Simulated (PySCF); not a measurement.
## Excited-state calculation, with input and output: C$_{3}$H$_{10}$O$_{2}$Si

C$_{3}$H$_{10}$O$_{2}$Si, computed with TDDFT wB97X/pcseg-1, vertical, gas phase, core orbitals frozen in the response (PySCF 2.14.0).

The geometry comes from this level: GFN2-xTB. It belongs to a series of runs on one base structure; here: wB97X/pcseg-1; 1 states; conv 1e-07.

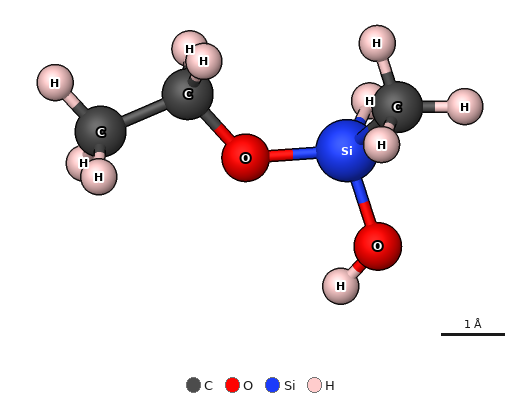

Figure 1. The structure as given in the input (ball-and-stick view, seen at a tilt). Bond lengths as drawn: C–C 1.52 Å, C–H 1.08 to 1.10 Å, C–O 1.40 Å, C–Si 1.90 Å, H–O 0.95 Å, H–Si 1.47 Å and O–Si 1.62 to 1.63 Å.

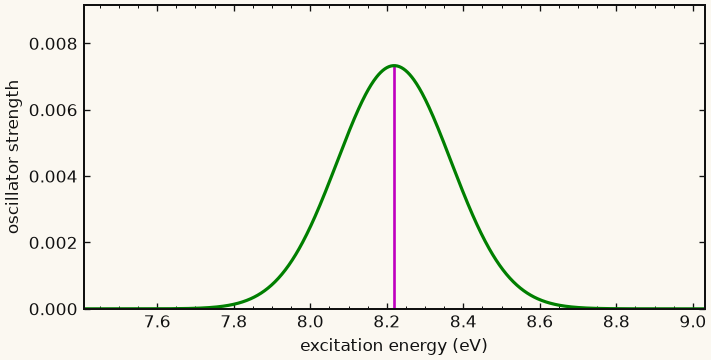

Figure 2. Computed excitations as sticks (degenerate states added up, dark ones marked on the axis), with a Gaussian envelope of 0.35 eV full width at half maximum, scaled to the tallest. Of the 1 states the lowest lies at 8.22 eV (f = 0.007); the strongest line is at 8.22 eV, or 151 nm (f = 0.007).

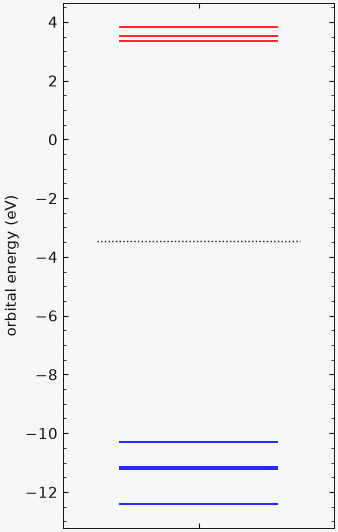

Figure 3. Orbital energies near the frontier; the dotted line parts filled from empty levels, and levels within 0.02 eV of each other stand side by side. Highest filled −10.29 eV, lowest empty 3.35 eV, 13.64 eV apart.

The input that produced these results follows, with the program's output.

**Input file**
```
{"job": {"kind": "uv", "xc": "wB97X", "basis": "pcseg-1", "nstates": 1, "ntriplets": 2, "tda": false, "scf": {"conv": 1e-07}}, "charge": 0, "multiplicity": 1}
C      2.612710    -0.106262     0.056195
C      1.215565    -0.467674    -0.425460
O      0.330133     0.569007    -0.112519
Si    -1.282929     0.621326    -0.336137
C     -2.212830    -0.765669     0.560818
O     -1.727527     2.031954     0.328840
H      3.305564    -0.910561    -0.175306
H      2.602483     0.058563     1.130380
H      2.948794     0.805716    -0.430394
H      0.879758    -1.396094     0.051879
H      1.218819    -0.628507    -1.510713
H     -1.581692     0.614485    -1.772667
H     -3.285217    -0.664713     0.435302
H     -1.929977    -1.744091     0.181622
H     -2.007446    -0.751481     1.628140
H     -1.093806     2.742945     0.378609
```

The first line tells a small driver script what to run in PySCF; the rest is the geometry in Å.

Launched with:
```bash
OMP_NUM_THREADS=1 python <driver script> task.json out
```

**The program's output**
```
final grid: 121688 points
cycle   1  E = -560.0939693540  dE =  7.370e-01  |g| = 8.255e-01  |ddm| = 3.667e+00
cycle   2  E = -560.0950546184  dE = -1.085e-03  |g| = 8.674e-01  |ddm| = 1.181e+00
cycle   3  E = -560.2272353643  dE = -1.322e-01  |g| = 5.016e-02  |ddm| = 5.987e-01
cycle   4  E = -560.2278118219  dE = -5.765e-04  |g| = 2.367e-02  |ddm| = 6.713e-02
cycle   5  E = -560.2279394656  dE = -1.276e-04  |g| = 7.272e-03  |ddm| = 2.611e-02
cycle   6  E = -560.2279495050  dE = -1.004e-05  |g| = 2.172e-03  |ddm| = 7.021e-03
cycle   7  E = -560.2279505208  dE = -1.016e-06  |g| = 4.159e-04  |ddm| = 2.272e-03
cycle   8  E = -560.2279505859  dE = -6.510e-08  |g| = 7.113e-05  |ddm| = 9.160e-04
converged SCF energy = -560.2279505859

Static polarisability (au): isotropic 58.784, principal 54.069 57.359 64.924

Singlet excitations
state   eV       nm        f      main configurations
  1   8.2193    150.8   0.00733   H->L 0.82

Triplet excitations (Tamm-Dancoff, eV): 7.9706 8.3380
```

**Summary**

| quantity | value |
| --- | --- |
| outcome | converged |
| total energy | −560.227951 hartree |
| HOMO | −10.29 eV |
| LUMO | 3.35 eV |
| dipole moment | 1.76 D |
| mean polarisability | 58.78 a.u. |
| lowest singlet excitation | 8.22 eV |
| hardware | 1 CPU thread, shared host |
| wall time | 33 s |
| peak memory | 0.92 GiB |

Settings noted for this run: wB97X/pcseg-1; 1 states; conv 1e-07.
